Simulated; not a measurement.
# Calculations on SiHCl₃

Part 1: Relaxation

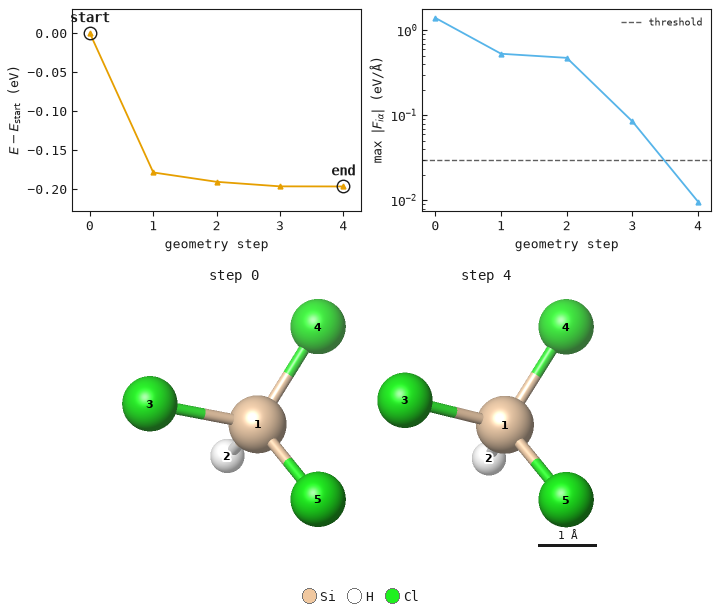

First and last geometry of a relaxation of SiHCl3, with the history of the run. Style: ball-and-stick. Shown at a tilt.

The run was meant to prepare an end point of a later path (reaction) calculation, from a guessed geometry; whether the relaxed structure still is that end point isn't judged here.

Method: RKS BHLYP-D4/def2-SVP. Settings: no spin polarisation; force threshold 0.03 eV/Å; at most 50 steps.

Did the run converge, and what did it change?

It converged. Over 4 geometry steps the energy falls by 0.196 eV. The largest force component goes from 1.4 to 0.0096 eV/Å. The atom that moves furthest after the best rigid fit is H2 (0.20 Å). By element the largest moves are H 0.20 Å, Cl 0.16 Å, Si 0.08 Å. Some distances before and after: Si1–Cl3 2.084 → 2.040 Å, Si1–H2 1.448 → 1.462 Å, Si1–Cl4 2.032 → 2.041 Å. Among the angles between lasting bonds that change: H2–Si1–Cl3 93.5° → 109.7°, H2–Si1–Cl4 114.4° → 109.7°, Cl3–Si1–Cl4 111.9° → 109.2°. The run took 16 s on 1 thread of Intel(R) Xeon(R) Platinum 8488C (Sapphire Rapids) (shared host), peak memory 0.18 GiB.

Part 2: Relaxation

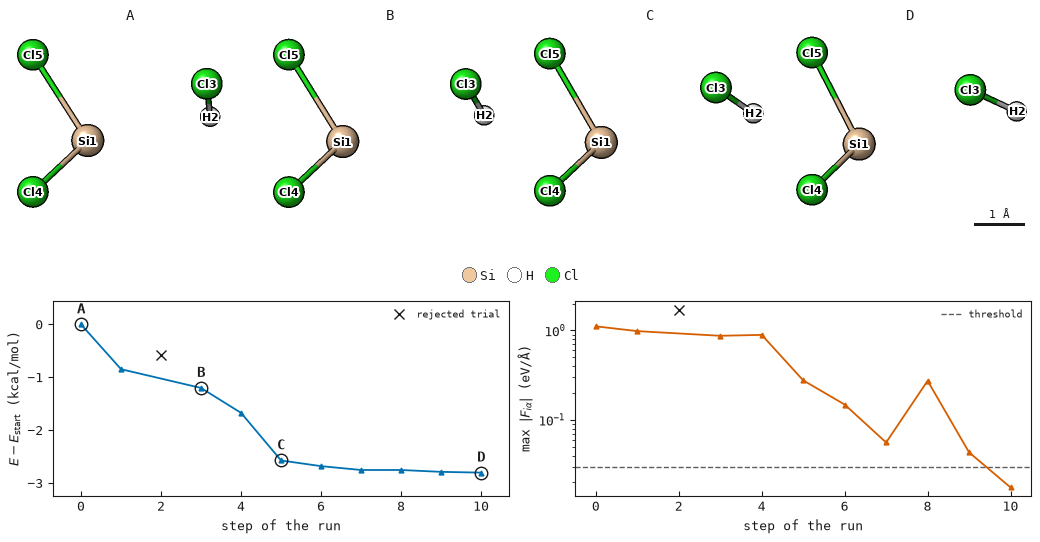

Frames of a relaxation of SiHCl$_{3}$, marked on the history of the run. A ball-and-stick model, seen from a free direction.

The run was meant to prepare an end point of a later path (reaction) calculation, from a guessed geometry; whether the relaxed structure still is that end point isn't judged here.

The calculation used RKS BHLYP-D4/def2-SVP. (no spin polarisation; force threshold 0.03 eV/Å; at most 50 steps)

### What happens along the run?

The energy falls by 2.80 kcal/mol in 9 accepted moves (10 points after the start). The largest force component goes from 1.1 to 0.018 eV/Å. The line search rejected the trial step at point 2 of the run, counted from 0. The atom that moves furthest after the best rigid fit is H2 (0.58 Å). By element the largest moves are H 0.58 Å, Cl 0.42 Å, Si 0.23 Å. Near-neighbour distances that change, for instance: Si1–Cl3 3.328 → 3.141 Å, H2–Cl3 1.327 → 1.281 Å, Si1–Cl4 2.081 → 2.093 Å. From step 0 to 3: H2 moves most (0.29 Å), energy −1.20 kcal/mol. From step 3 to 5: Cl3 moves most (0.24 Å), energy −1.37 kcal/mol. From step 5 to 10: Cl3 moves most (0.15 Å), energy −0.23 kcal/mol.

| step | E − E(0), kcal/mol | largest force component, eV/Å | note |
| --- | --- | --- | --- |
| 0 | 0.00 | 1.1124 |  |
| 1 | -0.85 | 0.9835 |  |
| 2 | -0.58 | 1.7099 | rejected |
| 3 | -1.20 | 0.8723 |  |
| 4 | -1.67 | 0.8929 |  |
| 5 | -2.57 | 0.2770 |  |
| 6 | -2.68 | 0.1486 |  |
| 7 | -2.75 | 0.0560 |  |
| 8 | -2.75 | 0.2740 |  |
| 9 | -2.79 | 0.0435 |  |
| 10 | -2.80 | 0.0176 |  |

Limits of the set-up: the start holds two separate molecules, 2.7 Å apart at their closest, whose relative position is a soft coordinate.

Part 3: Path

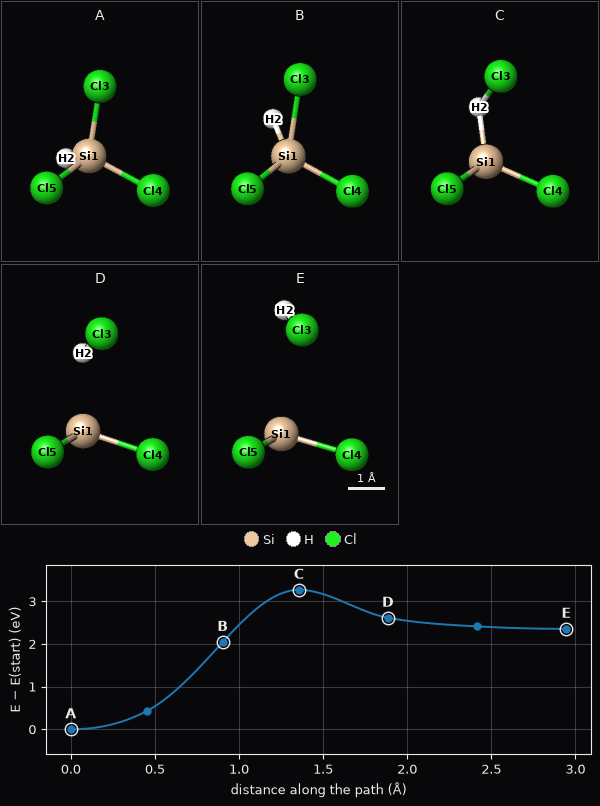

NEB run on SiHCl₃. Images are numbered from 0 (start) to 6 (end). Frames A to E are images 0, 2, 3, 4, 6. Style: ball-and-stick. Shown at a tilt.

Method: RKS BHLYP-D4/def2-SVP.

Input
```yaml
crystal:
  periodic: [false, false, false]
  atoms:
    - { symbol: Si, position_ang: [0.16408, 0.0, 0.249493] }
    - { symbol: H, position_ang: [-0.078506, 0.0, 1.690976] }
    - { symbol: Cl, position_ang: [2.17241, 0.0, -0.110599] }
    - { symbol: Cl, position_ang: [-0.668642, 1.663458, -0.589036] }
    - { symbol: Cl, position_ang: [-0.668642, -1.663458, -0.589036] }
basis:
  gaussian: { orbitals: def2-SVP }
hamiltonian:
  xc: { name: BHLYP }
  dispersion: d4
neb:
  order_check: false
  images: 5
  f_tol: 0.03
  max_iterations: 60
  final_atoms:
    - { symbol: Si, position_ang: [-1.09794989, 0.0, 0.08830626] }
    - { symbol: H, position_ang: [1.70154049, 0.0, 2.12213595] }
    - { symbol: Cl, position_ang: [1.94548739, 0.0, 0.86491685] }
    - { symbol: Cl, position_ang: [-0.81418899, 1.615014, -1.21178053] }
    - { symbol: Cl, position_ang: [-0.81418899, -1.615014, -1.21178053] }
  initial_path:
    images:
      - { positions_ang: [[0.16408, 0.0, 0.249493], [-0.078506, 0.0, 1.690976], [2.17241, 0.0, -0.110599], [-0.668642, 1.663458, -0.589036], [-0.668642, -1.663458, -0.589036]] }
      - { positions_ang: [[0.10953298, 0.0, 0.16612259], [0.16693681, 0.0, 1.63518356], [2.20266799, 0.0, 0.111396], [-0.77921889, 1.68833867, -0.63045208], [-0.77921889, -1.68833867, -0.63045208]] }
      - { positions_ang: [[0.05498597, 0.0, 0.08275218], [0.41237963, 0.0, 1.57939112], [2.23292598, 0.0, 0.33339101], [-0.88979579, 1.71321933, -0.67186815], [-0.88979579, -1.71321933, -0.67186815]] }
      - { positions_ang: [[0.00043895, 0.0, -0.00061824], [0.65782244, 0.0, 1.52359868], [2.26318396, 0.0, 0.55538601], [-1.00037268, 1.7381, -0.71328423], [-1.00037268, -1.7381, -0.71328423]] }
      - { positions_ang: [[-0.36569066, 0.0, 0.02902326], [1.00572846, 0.0, 1.7231111], [2.15728511, 0.0, 0.65856296], [-0.93831145, 1.69707133, -0.87944966], [-0.93831145, -1.69707133, -0.87944966]] }
      - { positions_ang: [[-0.73182028, 0.0, 0.05866476], [1.35363447, 0.0, 1.92262352], [2.05138625, 0.0, 0.76173991], [-0.87625022, 1.65604267, -1.0456151], [-0.87625022, -1.65604267, -1.0456151]] }
      - { positions_ang: [[-1.09794989, 0.0, 0.08830626], [1.70154049, 0.0, 2.12213595], [1.94548739, 0.0, 0.86491685], [-0.81418899, 1.615014, -1.21178053], [-0.81418899, -1.615014, -1.21178053]] }
```

Command:
```bash
dft run input.yaml --threads 1 --pin off --max-ram 2048MiB --backend cpu --events-out ev --progress --plain --runs-dir out
```

Describe the mechanism and the energy profile.

Answer. Breaking: Si1–Cl3 (2.04 → 2.53 at the top → 3.14 Å), Si1–H2 (1.46 → 1.61 at the top → 3.46 Å). Forming: H2–Cl3 (2.88 → 1.61 at the top → 1.28 Å). Forward barrier 3.27 eV, backward barrier 0.91 eV, with image 3 at the top; the reaction energy is +2.36 eV. The band converged in 12 iterations. The largest component of the band force went from 3.8 to 0.027 eV/Å. The climbing image converged on the top of the path. Its vibrational analysis gives one imaginary mode (1165i cm⁻¹), as a transition state must have.

The run took 3 min on 1 thread of Intel(R) Xeon(R) Platinum 8488C (Sapphire Rapids), on a shared host, peak memory 0.2 GiB.
